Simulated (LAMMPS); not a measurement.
# How amorphous germanium is made in a simulation

61 atoms are held at 3500 K as a melt and then, over the shaded 533.3 ps, cooled to 300 K at 6 K/ps at fixed volume, with Tersoff's potential (1989) in LAMMPS; the cell has 5.23 g/cm³. The cell is annealed at 1300 K afterwards. Dots are single snapshots, and so few atoms make the temperature jump about.

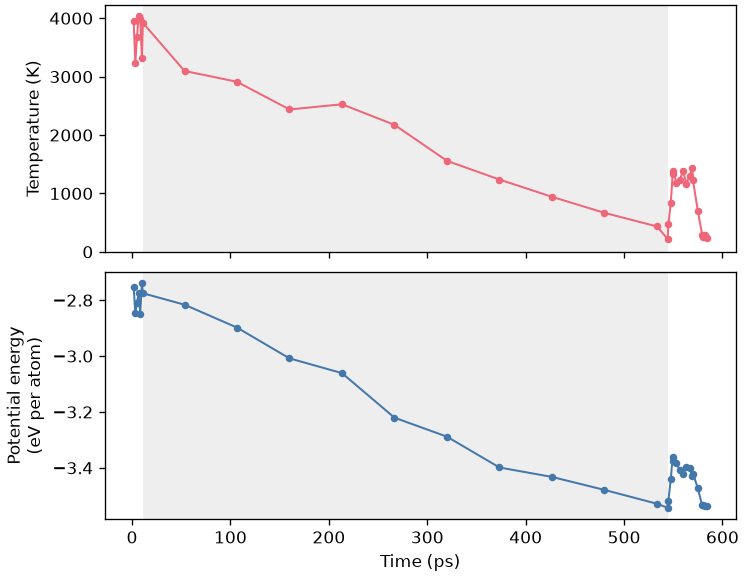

From the melt to the end the potential energy falls by 0.75 eV per atom. Atoms that swing about fixed places lose 3/2 k_B of it for each kelvin, 0.45 eV from the mean 3785 K of the melt to 266 K; the other 0.30 eV goes with the change of structure, and with the wider swings of a melt. 6 K/ps is 6 × 10¹² K/s, far faster than a laboratory can cool a melt.

Measured cost: 56 s on 1 thread of Arm Neoverse V2, shared host (LAMMPS, preparing the cell, Ge, 61 atoms).
